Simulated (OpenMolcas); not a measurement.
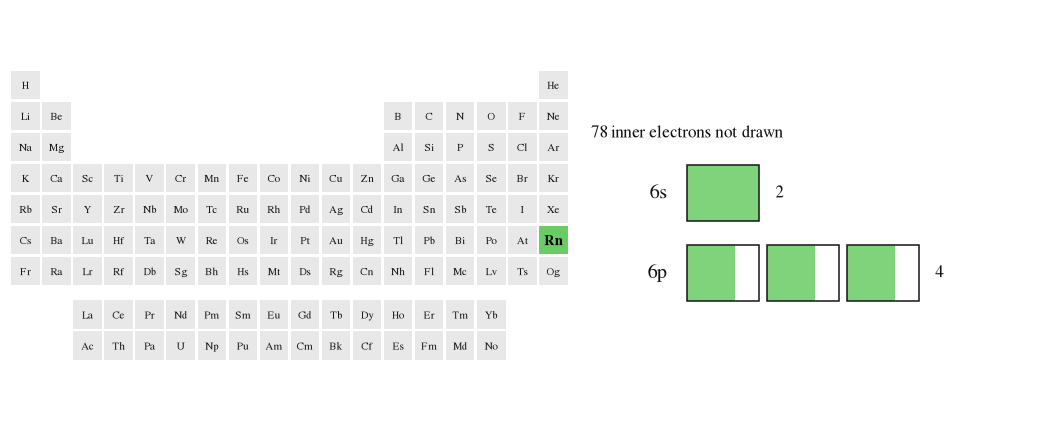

Left, the place of radon in the periodic table; right, the outer shells of the leading configuration of the lowest level: a box for each of the 2l + 1 orbitals, shaded by the share of the shell that is filled, with the electron count at the right.

## Multiconfigurational calculation: Rn²⁺ (part 1 of 2)

- system: Rn²⁺.
- method: state-averaged RASSCF, active space 4 electrons in the shells 6p 6d 7s; RAS3 6d 7s with at most 1 electron, basis ANO-RCC, DKH2 scalar Hamiltonian, spin-orbit coupling by RASSI with atomic mean-field integrals (OpenMolcas)

The input:
```
&GATEWAY
Coord
1

Rn 0.0 0.0 0.0
Basis=ANO-RCC
Group=XYZ
NoMove
AngMom=0.0 0.0 0.0
AMFI
&SEWARD
&RASSCF
FileOrb=start.orb
Symmetry=1
Spin=3
nActEl=4 0 1
Inactive=21 19
Ras2=0 3
Ras3=6 0
CIRoot=3 3 1
SDav=3
CIMx=300
Iter=120 100
PrWF=0.3
OrbListing=Nothing
MaxOrb=0
Thrs=2.0e-7 1.0e-1 5.0e-4
Atom
>>> COPY $Project.JobIph JOB001
&RASSCF
FileOrb=start.orb
Symmetry=1
Spin=1
nActEl=4 0 1
Inactive=21 19
Ras2=0 3
Ras3=6 0
CIRoot=6 6 1
SDav=6
CIMx=300
Iter=120 100
PrWF=0.3
OrbListing=Nothing
MaxOrb=0
Thrs=2.0e-7 1.0e-1 5.0e-4
Atom
>>> COPY $Project.JobIph JOB002
&RASSCF
FileOrb=start.orb
Symmetry=2
Spin=5
nActEl=4 0 1
Inactive=21 19
Ras2=0 3
Ras3=6 0
CIRoot=6 6 1
SDav=6
CIMx=300
Iter=120 100
PrWF=0.3
OrbListing=Nothing
MaxOrb=0
Thrs=2.0e-7 1.0e-1 5.0e-4
Atom
>>> COPY $Project.JobIph JOB003
&RASSCF
FileOrb=start.orb
Symmetry=2
Spin=3
nActEl=4 0 1
Inactive=21 19
Ras2=0 3
Ras3=6 0
CIRoot=54 54 1
SDav=54
CIMx=300
Iter=120 100
PrWF=0.3
OrbListing=Nothing
MaxOrb=0
Thrs=2.0e-7 1.0e-1 5.0e-4
Atom
>>> COPY $Project.JobIph JOB004
&RASSCF
FileOrb=start.orb
Symmetry=2
Spin=1
nActEl=4 0 1
Inactive=21 19
Ras2=0 3
Ras3=6 0
CIRoot=48 48 1
SDav=48
CIMx=300
Iter=120 100
PrWF=0.3
OrbListing=Nothing
MaxOrb=0
Thrs=2.0e-7 1.0e-1 5.0e-4
Atom
>>> COPY $Project.JobIph JOB005
&RASSI
NrOfJobIphs=5 3 6 6 54 48
1 2 3
1 2 3 4 5 6
1 2 3 4 5 6
1 2 3 4 5 6 7 8 9 10 11 12 13 14 15 16 17 18 19 20 21 22 23 24 25 26 27
28 29 30 31 32 33 34 35 36 37 38 39 40 41 42 43 44 45 46 47 48 49 50 51
52 53 54
1 2 3 4 5 6 7 8 9 10 11 12 13 14 15 16 17 18 19 20 21 22 23 24 25 26 27
28 29 30 31 32 33 34 35 36 37 38 39 40 41 42 43 44 45 46 47 48
IphNames
JOB001
JOB002
JOB003
JOB004
JOB005
EJob
SpinOrbit
DIPRint=1.0
SOCoupling=1000.0
Subsets=2
MEES
Property=10
'ANGMOM' 1 'ANGMOM' 2 'ANGMOM' 3 'MLTPL  1' 1 'MLTPL  1' 2 'MLTPL  1' 3
'AMFI' 1 'AMFI' 2 'AMFI' 3 'MLTPL  2' 6
SOProperty=3
'ANGMOM' 1 'ANGMOM' 2 'ANGMOM' 3
```

The file start.orb holds starting orbitals from an earlier step. A driver script formed the levels outside the program, from RASSI's spin-orbit matrix and the active-space energies, averaged over the components of each term or state.

Run as:
```bash
OMP_NUM_THREADS=1 MOLCAS_MEM=2252 MOLCAS_PROJECT=a pymolcas a.inp > a.log  # once for each step of the input, in one work folder
```

Output (extracts):
```
--- SEWARD ---
Basis set label: RN.ANO-RCC.........

      Electronic valence basis set:
      ------------------
      Associated Effective Charge  86.000000 au
      Associated Actual Charge     86.000000 au
      Nuclear Model: Point charge

      Shell  nPrim  nBasis  Cartesian Spherical Contaminant
         s      25      11        X
         p      22      10        X
         d      16       9                 X
         f      12       6                 X
         g       4       4                 X
                  Relativistic Douglas-Kroll-Hess integrals:
                    - DKH order of Hamiltonian: 2
                    - DKH order of Properties : 0
                  Atomic mean-field integrals
--- RASSCF ---
Wave function specifications:
      -----------------------------

      Number of closed shell electrons          80
      Number of electrons in active shells       4
      Max number of holes in RAS1 space          0
      Max nr of electrons in RAS3 space          1
      Number of inactive orbitals               40
      Number of active orbitals                  9
      Number of secondary orbitals             115
      Spin quantum number                      1.0
      State symmetry                             1
Orbital specifications:
      -----------------------

      Symmetry species                           1   2
                                                ag  au
      Frozen orbitals                            0   0
      Inactive orbitals                         21  19
      Active orbitals                            6   3
      RAS1 orbitals                              0   0
      RAS2 orbitals                              0   3
      RAS3 orbitals                              6   0
      Secondary orbitals                        65  50
      Deleted orbitals                           0   0
      Number of basis functions                 92  72
      Number of CSFs                             3
      Number of root(s) required                 3
      Iter CI   SX   CI       RASSCF       Energy    max ROT     max BLB   max BLB  Level Ln srch  Step   QN
          iter iter root      energy       change     param      element    value   shift minimum  type update
 Nr of preliminary CI iterations:   1
 ###############################################################################
 ###############################################################################
 ###                                                                         ###
 ###                                                                         ###
 ###    WARNING: Problems in orbital optimization.                           ###
 ###                                                                         ###
 ###                                                                         ###
 ###############################################################################
 ###############################################################################
  Warning: In symmetry  1, orbital p=  22 has diagonal density matrix element D(p,p) close to zero. D(p,p)=  0.000000E+00
  Warning: In symmetry  1, orbital p=  23 has diagonal density matrix element D(p,p) close to zero. D(p,p)=  0.000000E+00
        ...
  Warning: In symmetry  1, orbital p=  25 has diagonal density matrix element D(p,p) close to zero. D(p,p)=  0.000000E+00
  Warning: In symmetry  1, orbital p=  26 has diagonal density matrix element D(p,p) close to zero. D(p,p)=  0.000000E+00
  Warning: In symmetry  1, orbital p=  27 has diagonal density matrix element D(p,p) close to zero. D(p,p)=  0.000000E+00
        4   1    2    0  -532.17262529    1.09E-11   4.73E-08   21  31 1  5.96E-07   0.50   0.00    SX    NO
      Convergence after  4 iterations
        5   1    2    0  -532.17262529   -1.09E-11   4.73E-08   21  29 1 -2.98E-07   0.50   0.00    SX    NO
      Natural orbitals and occupation numbers for root  1
      sym 1:   0.000000   0.000000   0.000000   0.000000   0.000000   0.000000
      sym 2:   1.000000   1.000000   2.000000
      Natural orbitals and occupation numbers for root  2
      sym 1:   0.000000   0.000000   0.000000   0.000000   0.000000   0.000000
      sym 2:   1.000000   2.000000   1.000000
      Natural orbitals and occupation numbers for root  3
      sym 1:   0.000000   0.000000   0.000000   0.000000   0.000000   0.000000
      sym 2:   2.000000   1.000000   1.000000
::    RASSCF root number  1 Total energy: -23532.17262529
::    RASSCF root number  2 Total energy: -23532.17262529
::    RASSCF root number  3 Total energy: -23532.17262529
--- RASSCF ---
Wave function specifications:
      -----------------------------

      Number of closed shell electrons          80
      Number of electrons in active shells       4
      Max number of holes in RAS1 space          0
      Max nr of electrons in RAS3 space          1
      Number of inactive orbitals               40
      Number of active orbitals                  9
      Number of secondary orbitals             115
      Spin quantum number                      0.0
      State symmetry                             1
Orbital specifications:
      -----------------------

      Symmetry species                           1   2
                                                ag  au
      Frozen orbitals                            0   0
      Inactive orbitals                         21  19
      Active orbitals                            6   3
      RAS1 orbitals                              0   0
      RAS2 orbitals                              0   3
      RAS3 orbitals                              6   0
      Secondary orbitals                        65  50
      Deleted orbitals                           0   0
      Number of basis functions                 92  72
      Number of CSFs                             6
      Number of root(s) required                 6
      Iter CI   SX   CI       RASSCF       Energy    max ROT     max BLB   max BLB  Level Ln srch  Step   QN
          iter iter root      energy       change     param      element    value   shift minimum  type update
 Nr of preliminary CI iterations:   1
 ###############################################################################
 ###############################################################################
 ###                                                                         ###
 ###                                                                         ###
 ###    WARNING: Problems in orbital optimization.                           ###
 ###                                                                         ###
 ###                                                                         ###
 ###############################################################################
 ###############################################################################
  Warning: In symmetry  1, orbital p=  22 has diagonal density matrix element D(p,p) close to zero. D(p,p)=  0.000000E+00
  Warning: In symmetry  1, orbital p=  23 has diagonal density matrix element D(p,p) close to zero. D(p,p)=  0.000000E+00
        ...
  Warning: In symmetry  1, orbital p=  25 has diagonal density matrix element D(p,p) close to zero. D(p,p)=  0.000000E+00
  Warning: In symmetry  1, orbital p=  26 has diagonal density matrix element D(p,p) close to zero. D(p,p)=  0.000000E+00
  Warning: In symmetry  1, orbital p=  27 has diagonal density matrix element D(p,p) close to zero. D(p,p)=  0.000000E+00
        6   1    9    0  -532.10696132   -1.65E-07   5.12E-05   13  39 2 -1.82E-04   0.50   1.00    QN   YES
      Convergence after  6 iterations
        7   1    9    0  -532.10696135   -3.36E-08   5.12E-05   13  39 2  8.85E-05   0.50   1.00    QN   YES
      Natural orbitals and occupation numbers for root  1
      sym 1:   0.000000   0.000000   0.000000   0.000000   0.000000   0.000000
      sym 2:   0.666816   1.678801   1.654383
      Natural orbitals and occupation numbers for root  2
      sym 1:   0.000000   0.000000   0.000000   0.000000   0.000000   0.000000
      sym 2:   1.999969   0.994418   1.005613
      Natural orbitals and occupation numbers for root  3
      sym 1:   0.000000   0.000000   0.000000   0.000000   0.000000   0.000000
      sym 2:   1.066315   1.995860   0.937825
::    RASSCF root number  1 Total energy: -23532.12004509
::    RASSCF root number  2 Total energy: -23532.12004509
::    RASSCF root number  3 Total energy: -23532.12004509
::    RASSCF root number  4 Total energy: -23532.12004509
::    RASSCF root number  5 Total energy: -23532.12004509
::    RASSCF root number  6 Total energy: -23532.04154265
--- RASSCF ---
Wave function specifications:
      -----------------------------

      Number of closed shell electrons          80
      Number of electrons in active shells       4
      Max number of holes in RAS1 space          0
      Max nr of electrons in RAS3 space          1
      Number of inactive orbitals               40
      Number of active orbitals                  9
      Number of secondary orbitals             115
      Spin quantum number                      2.0
      State symmetry                             2
Orbital specifications:
      -----------------------

      Symmetry species                           1   2
                                                ag  au
      Frozen orbitals                            0   0
      Inactive orbitals                         21  19
      Active orbitals                            6   3
      RAS1 orbitals                              0   0
      RAS2 orbitals                              0   3
      RAS3 orbitals                              6   0
      Secondary orbitals                        65  50
      Deleted orbitals                           0   0
      Number of basis functions                 92  72
      Number of CSFs                             6
      Number of root(s) required                 6
      Iter CI   SX   CI       RASSCF       Energy    max ROT     max BLB   max BLB  Level Ln srch  Step   QN
          iter iter root      energy       change     param      element    value   shift minimum  type update
 Nr of preliminary CI iterations:   1
      Total energies have been shifted. Add               -23000.00 au
        1   1   10    0  -531.72291034    0.00E+00   3.84E-06    9  35 2  6.56E-06   0.00   0.00    SX    NO
        2   1    3    0  -531.72291034   -1.60E-10   5.35E-07    9  35 2 -1.55E-06   0.00   0.00    SX    NO
        3   1    2    0  -531.72291034    7.28E-12  -1.02E-07    9  35 2  4.75E-07   0.00   0.00    SX    NO
        4   1    2    0  -531.72291034   -1.09E-11   1.35E-07   21  29 1 -1.49E-07   0.00   0.00    SX    NO
      Convergence after  4 iterations
        5   1    2    0  -531.72291034    0.00E+00   1.35E-07   21  30 1 -1.24E-07   0.00   0.00    SX    NO
      Natural orbitals and occupation numbers for root  1
      sym 1:   0.000000   0.000000   0.000000  -0.000000  -0.000000   1.000000
      sym 2:   1.000000   1.000000   1.000000
      Natural orbitals and occupation numbers for root  2
      sym 1:   1.000000   0.000000   0.000000  -0.000000  -0.000000   0.000000
      sym 2:   1.000000   1.000000   1.000000
      Natural orbitals and occupation numbers for root  3
      sym 1:  -0.000000   0.000000  -0.000000   1.000000   0.000000   0.000000
      sym 2:   1.000000   1.000000   1.000000
::    RASSCF root number  1 Total energy: -23531.72793457
::    RASSCF root number  2 Total energy: -23531.72190549
::    RASSCF root number  3 Total energy: -23531.72190549
::    RASSCF root number  4 Total energy: -23531.72190549
::    RASSCF root number  5 Total energy: -23531.72190549
::    RASSCF root number  6 Total energy: -23531.72190549
--- RASSCF ---
Wave function specifications:
      -----------------------------

      Number of closed shell electrons          80
      Number of electrons in active shells       4
      Max number of holes in RAS1 space          0
      Max nr of electrons in RAS3 space          1
      Number of inactive orbitals               40
      Number of active orbitals                  9
      Number of secondary orbitals             115
      Spin quantum number                      1.0
      State symmetry                             2
Orbital specifications:
      -----------------------

      Symmetry species                           1   2
                                                ag  au
      Frozen orbitals                            0   0
      Inactive orbitals                         21  19
      Active orbitals                            6   3
      RAS1 orbitals                              0   0
      RAS2 orbitals                              0   3
      RAS3 orbitals                              6   0
      Secondary orbitals                        65  50
      Deleted orbitals                           0   0
      Number of basis functions                 92  72
      Number of CSFs                            54
      Number of root(s) required                54
      Iter CI   SX   CI       RASSCF       Energy    max ROT     max BLB   max BLB  Level Ln srch  Step   QN
          iter iter root      energy       change     param      element    value   shift minimum  type update
 Nr of preliminary CI iterations:   1
      Total energies have been shifted. Add               -23000.00 au
        1   1   21    0  -531.59905038    0.00E+00  -4.81E-02   20  26 2 -1.04E-02*  0.00   0.00    SX    NO
        2   1   24    0  -531.60078009   -1.73E-03*  8.82E-03   21  28 1 -5.32E-03*  0.00   0.00    SX    NO
        3   1   24    0  -531.60082989   -4.98E-05*  4.21E-03   17  35 1  2.61E-03*  0.00   0.00    SX    NO
        4   1   24    0  -531.60083487   -4.98E-06*  1.91E-03   17  35 1 -1.47E-03*  0.00   0.00    SX    NO
        5   1   23    0  -531.60083632   -1.45E-06*  5.29E-04   17  35 1  9.85E-04*  0.00   0.61    QN   YES
        6   1   17    0  -531.60083738   -1.07E-06*  1.04E-04    9  35 2  2.45E-05   0.00   1.00    QN   YES
        7   1   11    0  -531.60083739   -1.07E-09   3.14E-05    9  35 2 -6.80E-06   0.00   0.76    QN   YES
      Convergence after  7 iterations
        8   1   11    0  -531.60083739   -1.96E-10   3.14E-05   21  28 1 -1.34E-06   0.00   0.76    QN   YES
      Natural orbitals and occupation numbers for root  1
      sym 1:   0.008712   0.008712   0.008712   0.008712   0.008712   0.956442
      sym 2:   1.000000   1.000000   1.000000
      Natural orbitals and occupation numbers for root  2
      sym 1:   0.043823   0.085920   0.659987   0.060455   0.120745   0.029070
      sym 2:   0.919005   0.987819   1.093176
      Natural orbitals and occupation numbers for root  3
      sym 1:   0.653212   0.073638   0.155953   0.077539   0.039021   0.000638
      sym 2:   0.899137   1.058503   1.042360
::    RASSCF root number  1 Total energy: -23531.69802231
::    RASSCF root number  2 Total energy: -23531.67420743
::    RASSCF root number  3 Total energy: -23531.67420743
::    RASSCF root number  4 Total energy: -23531.67420743
::    RASSCF root number  5 Total energy: -23531.67420743
::    RASSCF root number  6 Total energy: -23531.67420743
::    RASSCF root number  7 Total energy: -23531.64367350
::    RASSCF root number  8 Total energy: -23531.64367350
::    RASSCF root number  9 Total energy: -23531.64367350
::    RASSCF root number 10 Total energy: -23531.64367350
::    RASSCF root number 11 Total energy: -23531.64367350
::    RASSCF root number 12 Total energy: -23531.64367350
::    RASSCF root number 13 Total energy: -23531.64367350
::    RASSCF root number 14 Total energy: -23531.64265017
::    RASSCF root number 15 Total energy: -23531.64265017
::    RASSCF root number 16 Total energy: -23531.64265017
::    RASSCF root number 17 Total energy: -23531.64265017
::    RASSCF root number 18 Total energy: -23531.64265017
::    RASSCF root number 19 Total energy: -23531.62328407
::    RASSCF root number 20 Total energy: -23531.62328407
::    RASSCF root number 21 Total energy: -23531.62328407
::    RASSCF root number 22 Total energy: -23531.62328407
::    RASSCF root number 23 Total energy: -23531.62328407
::    RASSCF root number 24 Total energy: -23531.62328407
::    RASSCF root number 25 Total energy: -23531.62328407
::    RASSCF root number 26 Total energy: -23531.62328407
::    RASSCF root number 27 Total energy: -23531.62328407
::    RASSCF root number 28 Total energy: -23531.59970065
::    RASSCF root number 29 Total energy: -23531.59970065
::    RASSCF root number 30 Total energy: -23531.59970065
```

(Continued in part 2.) Outcome of the run: converged.

A run of the OpenMolcas calculation behind this needed 2.1 min on one thread of Arm Neoverse V2. The host was shared with other jobs, which can slow a run.
